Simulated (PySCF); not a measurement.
**C5H5N2Si (doublet): density, localisation and related maps**

```json
{"atom": "N", "x (Å)": "-3.7682", "y (Å)": "-0.0645", "z (Å)": "1.1477"}
{"atom": "C", "x (Å)": "-2.8578", "y (Å)": "-0.2843", "z (Å)": "0.4888"}
{"atom": "Si", "x (Å)": "-1.3810", "y (Å)": "-0.6594", "z (Å)": "-0.5889"}
{"atom": "C", "x (Å)": "0.1112", "y (Å)": "0.0039", "z (Å)": "0.3798"}
{"atom": "C", "x (Å)": "0.5955", "y (Å)": "1.3479", "z (Å)": "0.1432"}
{"atom": "C", "x (Å)": "1.3901", "y (Å)": "0.2566", "z (Å)": "-0.4423"}
{"atom": "C", "x (Å)": "2.6476", "y (Å)": "-0.0567", "z (Å)": "0.1378"}
{"atom": "N", "x (Å)": "3.6508", "y (Å)": "-0.3028", "z (Å)": "0.6343"}
{"atom": "H", "x (Å)": "-1.2879", "y (Å)": "-2.1120", "z (Å)": "-0.7401"}
{"atom": "H", "x (Å)": "-1.5383", "y (Å)": "0.0645", "z (Å)": "-1.8495"}
{"atom": "H", "x (Å)": "0.2209", "y (Å)": "-0.4102", "z (Å)": "1.3815"}
{"atom": "H", "x (Å)": "0.8657", "y (Å)": "2.1440", "z (Å)": "0.8021"}
{"atom": "H", "x (Å)": "1.3471", "y (Å)": "0.0735", "z (Å)": "-1.5122"}
```

Geometry: GFN2-xTB.

All numbers below come from UKS B3LYP, pcH-1 on C H N Si, non-relativistic, mean-field spin-orbit, GIAO (PySCF).

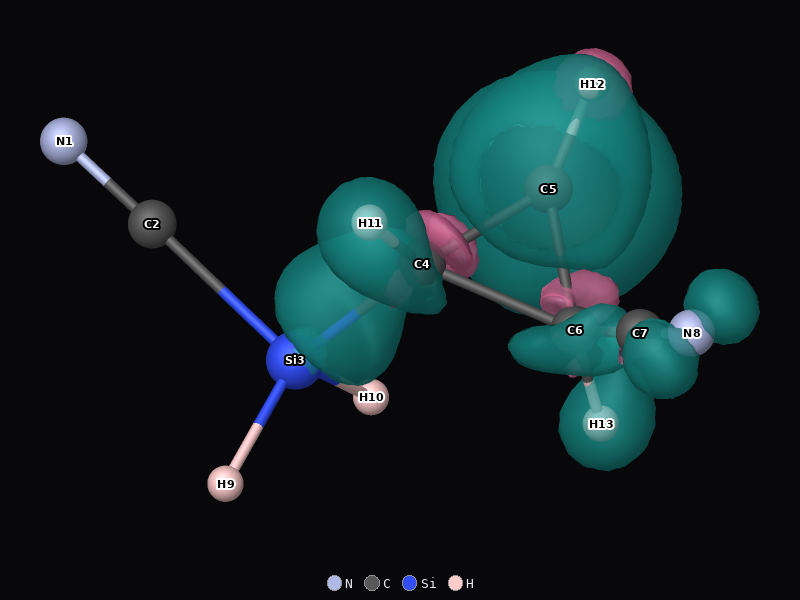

Figure 1. Isosurfaces of the spin density at +0.015 (teal) and −0.015 e/Å³ (pink), seen at a tilt.

Which atoms carry the spin?

Answer. The unpaired spin (1 electron) lies mostly on C5 (about 0.7), in electrons by Hirshfeld's partition.

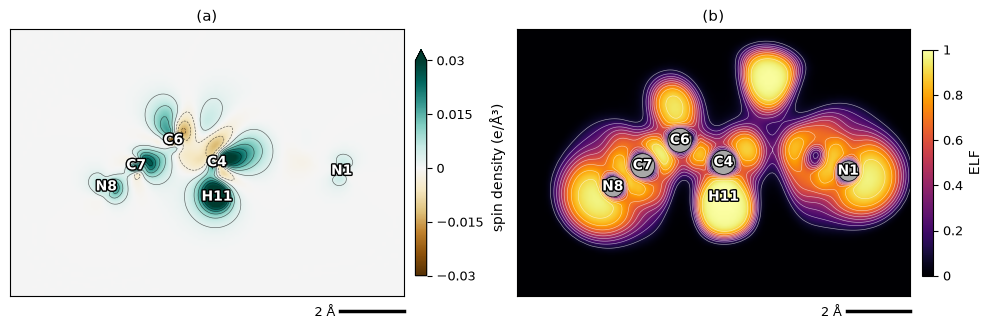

Figure 2. (a) spin density; (b) ELF on the plane of atoms C6, C4 and H11. Grey discs cover the atomic cores in the ELF map.

Interpret the plot.

Answer. The section cuts through N, C and H sites. C–N (1.15 Å): the ELF peaks at about 0.85 between the atoms (a short, multiple covalent bond). C–C (1.42 Å): the ELF peaks at about 0.95 between the atoms (localised, covalent bonding). C–H (1.09 Å): the ELF climbs to about 1 towards the hydrogen, as it does in any bond to H (an ordinary covalent bond to hydrogen). C–C (1.54 Å): the ELF peaks at about 0.85 between the atoms, as expected for localised, covalent bonding. The ELF also peaks beside N8 and N1, away from the bonds: non-bonding electrons, paired or unpaired.

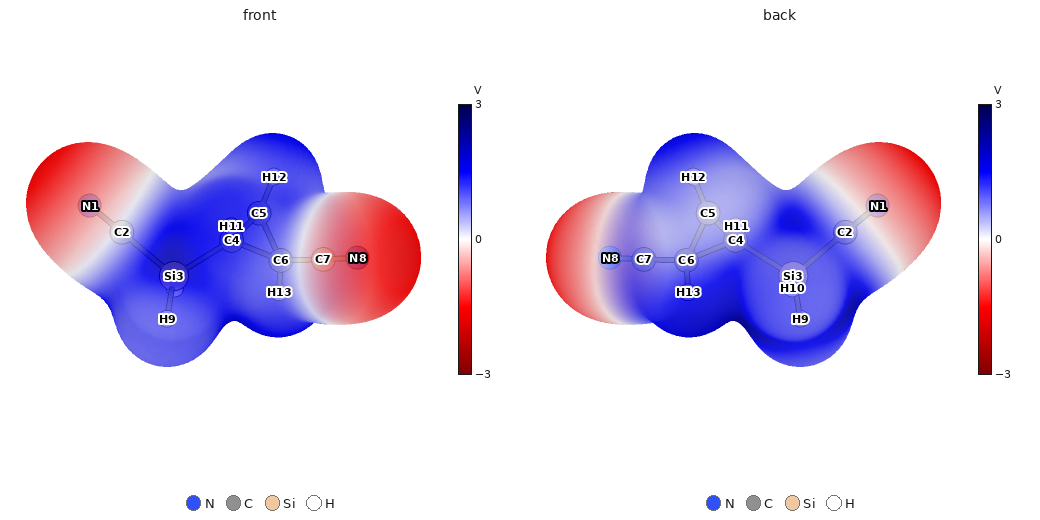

Figure 3. The molecular electrostatic potential painted on the density surface at 0.002 e/bohr³, seen from the front and from behind; the colour scale runs from red (negative) to blue (positive).

Describe the electrostatic potential map.

Answer. The most negative region (about −1.7 V) lies over N8, the most positive (about +2.3 V) over Si3. N8 is a likely acceptor of a hydrogen bond.

Timing: the PySCF run behind this (13 atoms in its input) took 83 s (wall time) on one thread of Arm Neoverse V2, with a peak memory of 0.93 GiB. The host was shared with other jobs, which can slow a run.
